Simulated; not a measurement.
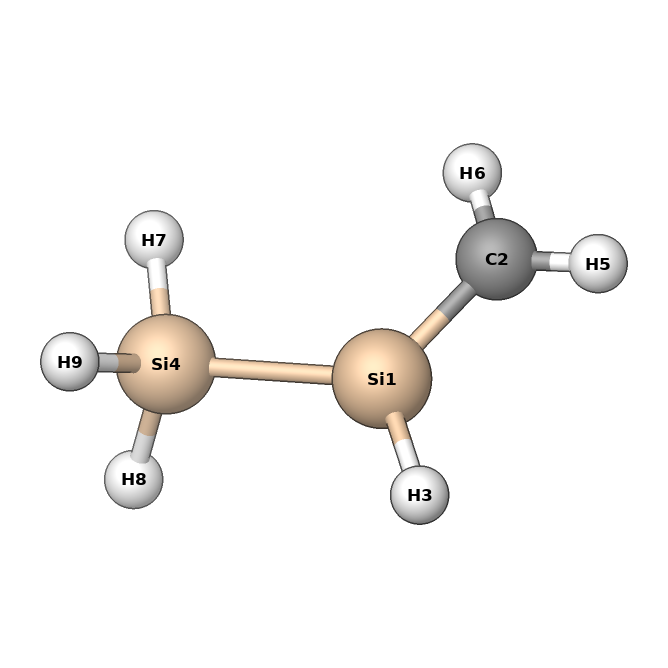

The computed structure is the end point of a PBE0-D4/def2-TZVP optimisation.

Give the bond lengths.

```json
{"bond": "Si1–C2", "length (Å)": "1.707"}
{"bond": "Si1–H3", "length (Å)": "1.484"}
{"bond": "Si1–Si4", "length (Å)": "2.322"}
{"bond": "C2–H5", "length (Å)": "1.084"}
{"bond": "C2–H6", "length (Å)": "1.084"}
{"bond": "Si4–H7", "length (Å)": "1.485"}
{"bond": "Si4–H8", "length (Å)": "1.487"}
{"bond": "Si4–H9", "length (Å)": "1.487"}
```

The PBE0-D4/def2-TZVP relaxation behind this (9 atoms in its input) took 13 s of wall time on 4 threads of Arm Neoverse V2. The host was shared, so the time is rough. The program was a development build.
